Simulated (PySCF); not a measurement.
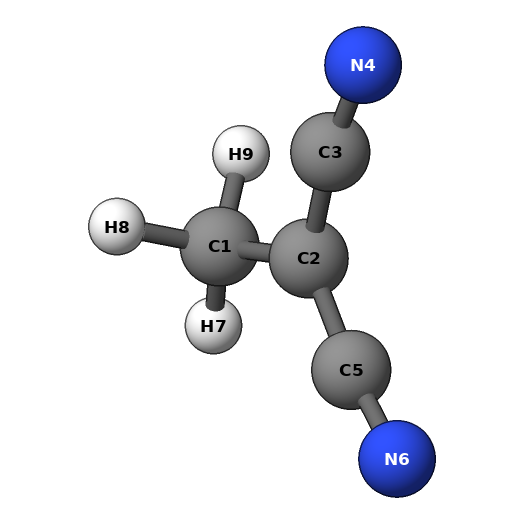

The questions are on isotropic NMR shieldings of the C atoms. The species has charge −1 and is a spin singlet. Geometry: a distorted geometry made from a computed GFN2-xTB structure, not a minimum. Level of theory: GIAO PBE0/pcSseg-1 NMR shielding, non-relativistic, gas phase (PySCF 2.14.0).

> Which C atom is the most shielded (lowest chemical shift)?

C2 (178.4 ppm).

> Which C atom is the least shielded (highest chemical shift)?

C5 (37.2 ppm).

> How wide is the range of C shifts?

141.2 ppm.

List the isotropic NMR shieldings of the C atoms.

| atom | σ (ppm) |
| --- | --- |
| C1 | 161.6 |
| C2 | 178.4 |
| C3 | 41.3 |
| C5 | 37.2 |

Time and hardware: the PBE0/pcSseg-1 NMR shielding run behind this (9 atoms in its input) took 6.3 s of wall time on one thread (processor not recorded).
